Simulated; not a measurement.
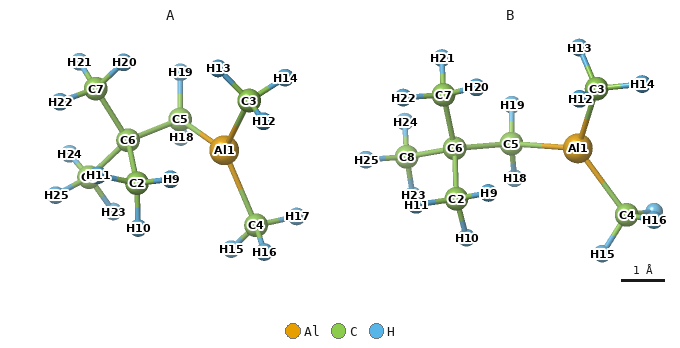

Two geometries of C₇H₁₇Al (started from a transition state, displaced along its imaginary mode), drawn at one scale. One is the start of a relaxation, the other its converged end. The picture is a ball-and-stick view, seen from a free direction.

Method: RKS PBE0-D4/def2-TZVP. Settings: force threshold 0.005 eV/Å; at most 200 steps.

Q: Which of the two is the end point?

A: Structure B is the relaxed one. The largest move after the best rigid fit is that of H16, 1.42 Å. By element the largest moves are H 1.42 Å, C 0.80 Å, Al 0.33 Å. Near-neighbour distances that change, for instance: Al1–C2 2.367 → 3.160 Å, Al1–H9 2.203 → 2.703 Å, Al1–C5 1.818 → 1.974 Å, C2–C6 1.670 → 1.528 Å. Bond angles that change, for instance: Al1–C5–C6 87.2° → 114.0°, C6–C2–H9 126.7° → 111.4°, Al1–C5–H18 120.2° → 107.5°. Among other motions, groups turn about Al1–C3 by about 55°, C5–C6 by about 45°, C2–C6 by about 25°. Over 43 accepted moves (48 points after the start) the energy falls by 101.0 kJ/mol. Largest force component: 2.8 eV/Å at the start, 0.0038 eV/Å at the end. The line search rejected the trial steps at points 15, 20, 29, 31, 39 of the run, counted from 0. The forces were under the threshold at step 24 (counted from 0), but the run went on from there.

Run time: the PBE0-D4/def2-TZVP run behind this (25 atoms in its input) needed 3.5 min of wall time on one NVIDIA H100 GPU, with 5 threads of AMD EPYC 7R13. Command: `dft run in.yaml --threads 5 --pin off --events-out ev --progress --plain --max-ram 66560MiB --backend cuda --devices 0, --max-vram 37GiB`. The host and GPU were shared with other jobs. The program was a development build.
